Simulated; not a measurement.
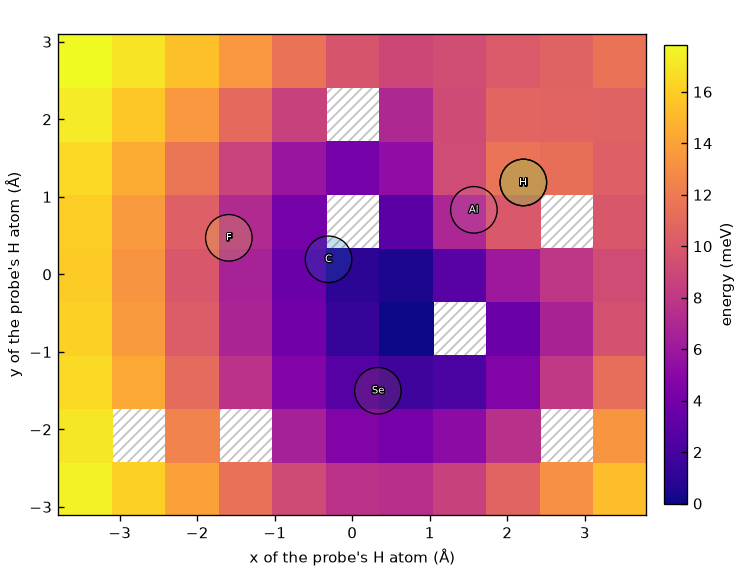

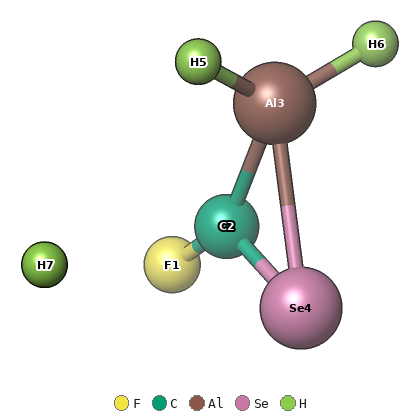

Energy landscape of CH₂AlFSe (SMILES F[C]([AlH2])=[Se]) with the probe H. The probe is moved over a plane parallel to the molecule's main plane, 3.92 Å above it. Coordinates scanned: (1) x of the probe's H atom; (2) y of the probe's H atom. Nothing is relaxed (molecule and probe rigid). The grid has 11 × 9 points. At 7 points there is no value. Points are written as (first, second). Energies are in meV, from the lowest grid point. The calculation used UKS PBE-D4/def2-SVP.

In the figure: one coloured cell a grid point, labelled circles for the molecule's atoms, projected on the plane, hatched blanks where no value was computed. The second picture is the structure at the lowest point.

Summarise what can be read from the map.

The lowest grid point is at (0.69 Å, −0.69 Å) [nearest 1 H at 3.48 Å]. It is the only kind of minimum in the scanned range. The highest grid point, (−3.45 Å, 2.76 Å), lies 17.8 meV above the lowest. Fitted over the points near the minimum, the curvatures are about 0.0032 and 0.008 eV/Å² along the soft and the stiff direction.

Time for the 92 points that were run: 14 min on 1 thread of Intel(R) Xeon(R) Platinum 8259CL CPU @ 2.50GHz (Skylake/Cascade Lake) (shared host).
